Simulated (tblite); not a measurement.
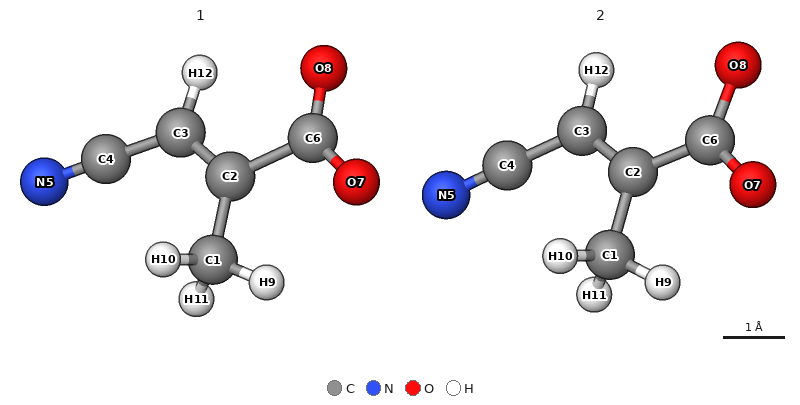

Two geometries of C5H4NO2 (charge −1), drawn at one scale. One is the start of a relaxation, the other its converged end. Style: ball-and-stick. Shown at a tilt.

Computed with tblite, GFN2-xTB geometry optimisation, gas phase. 

Which geometry has the lower energy?

Structure 1 is the relaxed one. Over 39 geometry steps the energy falls by 17.4 kcal/mol. The atom that moves furthest after the best rigid fit is O8 (0.26 Å). By element the largest moves are O 0.26 Å, N 0.25 Å, C 0.13 Å, H 0.11 Å. Near-neighbour distances that change, for instance: C6–O8 1.373 → 1.237 Å, C2–C6 1.453 → 1.575 Å, C3–C4 1.424 → 1.394 Å, C4–N5 1.176 → 1.154 Å. Bond angles that change, for instance: O7–C6–O8 118.6° → 130.1°, C2–C6–O8 124.1° → 115.0°, C1–C2–C3 118.1° → 124.5°.
